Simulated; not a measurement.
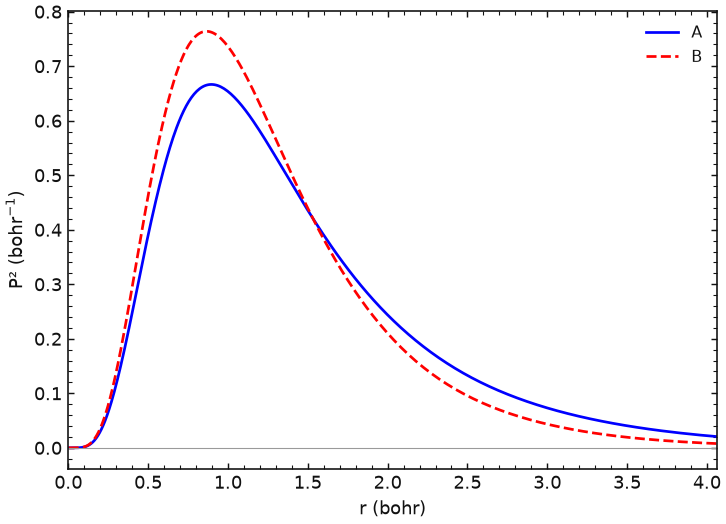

Atomic vanadium (V) was computed in two configurations: [Ar] 3d2 4s2 4p1; [Ar] 3d3 4s2. Computed with the in-house radial solver: scalar-relativistic Kohn-Sham, r2SCAN, spin-unpolarised, spherical densities, finite nucleus.

The plot shows P² of the 3d orbital in both runs (large components where relativistic).

### Assign A and B.

A is [Ar] 3d3 4s2 (⟨r⟩ = 1.45 bohr, eigenvalue −5.05 eV); B is [Ar] 3d2 4s2 4p1 (⟨r⟩ = 1.27 bohr, eigenvalue −10.5 eV). The orbital is smaller where the other electrons screen the nucleus less.

Two timed runs behind this took 0.09 s of wall time each, on one thread (processor not recorded).
